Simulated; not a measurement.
CH5NOSi

```yaml
atoms:
  - { symbol: O, position_ang: [0.4237, -0.0287, -1.9768] }
  - { symbol: C, position_ang: [0.7868, 0.6827, -1.0966] }
  - { symbol: N, position_ang: [0.3859, 0.5440, 0.1940] }
  - { symbol: Si, position_ang: [-0.7339, -0.7307, 0.6942] }
  - { symbol: H, position_ang: [1.4841, 1.5163, -1.2699] }
  - { symbol: H, position_ang: [0.7575, 1.2019, 0.8498] }
  - { symbol: H, position_ang: [-2.0361, -0.5923, 0.0162] }
  - { symbol: H, position_ang: [-0.1674, -2.0681, 0.4389] }
  - { symbol: H, position_ang: [-0.9007, -0.5250, 2.1502] }
```

Theory: RHF/def2-SVP.

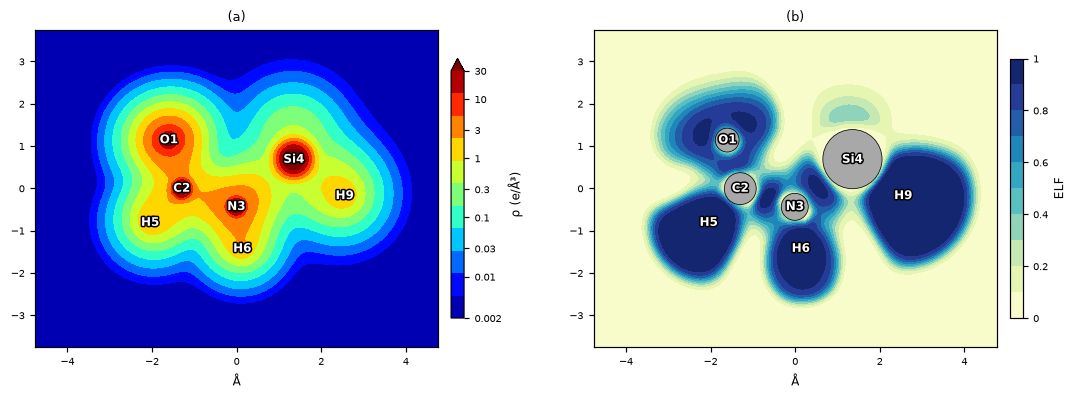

Figure 1. (a) total electron density; (b) electron localisation function on the plane of atoms N3, Si4 and H9. Grey discs cover the atomic cores in the ELF map.

**Describe what can be read from this map.**

Atoms in the plane: O, C, N, Si and H.
C–O (1.19 Å): the density is about 3.6 e/Å³ at the midpoint; the ELF peaks at about 0.85 between the atoms: a short, multiple covalent bond.
C–N (1.36 Å): the density is about 2.4 e/Å³ at the midpoint; the ELF peaks at about 0.95 between the atoms; a covalent bond.
Si–N (1.77 Å): ρ is about 1 e/Å³ halfway; the ELF peaks at about 0.95 between the atoms, as expected for a polar covalent bond.
N–H (1.00 Å): ρ at the midpoint is about 2.9 e/Å³; the ELF climbs to about 1 towards the hydrogen, as it does in any bond to H: a covalent bond by its length.
C–H (1.10 Å): ρ is about 2 e/Å³ halfway; the ELF climbs to about 1 towards the hydrogen; a covalent bond by its length.
The ELF also peaks beside O1, away from the bonds: lone-pair regions.

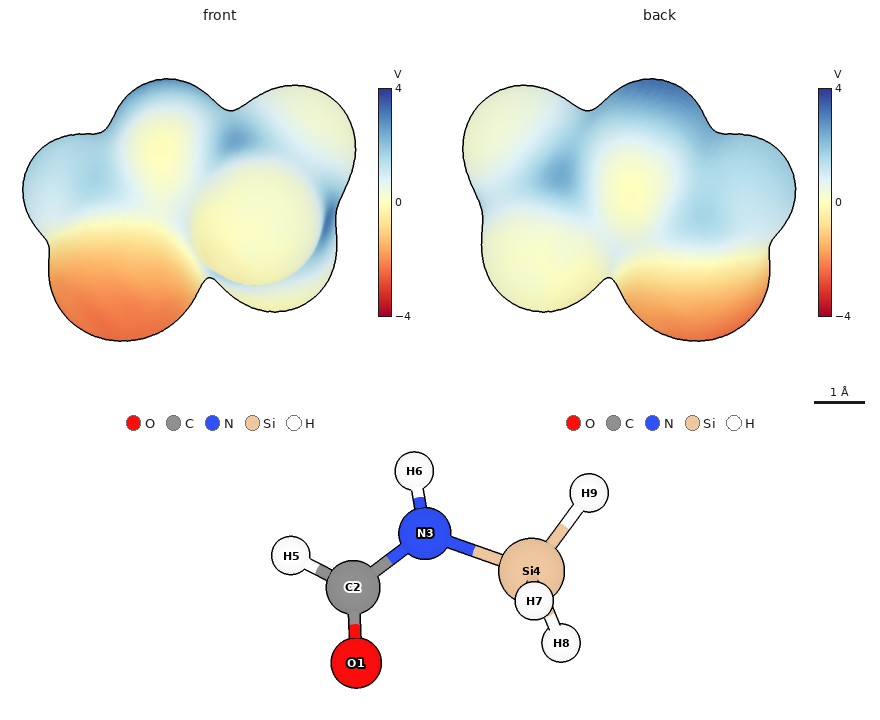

Figure 2. The molecular electrostatic potential painted on the density surface at 0.004 e/bohr³, seen from the front and from behind; red is negative and blue positive. The bare structure is drawn below in the same view.

**Which sites attract a positive test charge, and which a negative one?**

A positive charge is drawn to the negative regions and a negative charge to the positive ones. The most negative region (about −2.3 V) lies over O1, the most positive (about +3.1 V) over Si4 and H6. O1 is a likely acceptor of a hydrogen bond.

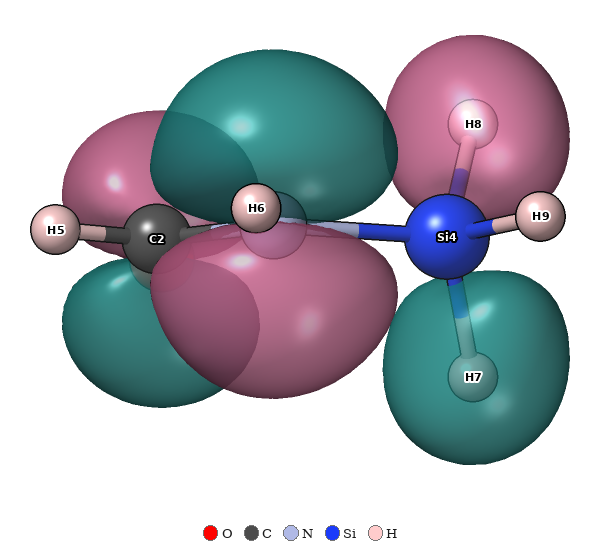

Figure 3. The HOMO at ±0.08 Å⁻³ᐟ² (teal and pink are the two phases), seen from one side.

**Describe this orbital and give its energy.**

By Hirshfeld shares it lies mainly on N3 (about 45 %), O1 (about 25 %) and C2 (about 10 %). Its energy is −11.36 eV.

The run behind this (9 atoms in its input) took 14 s (wall time) on one thread (processor not recorded). Launch command: `dft run input.yaml --threads 1 --pin off --max-ram 2048MiB --backend cpu --events-out ev --progress --plain --runs-dir out`. The program was a development build.
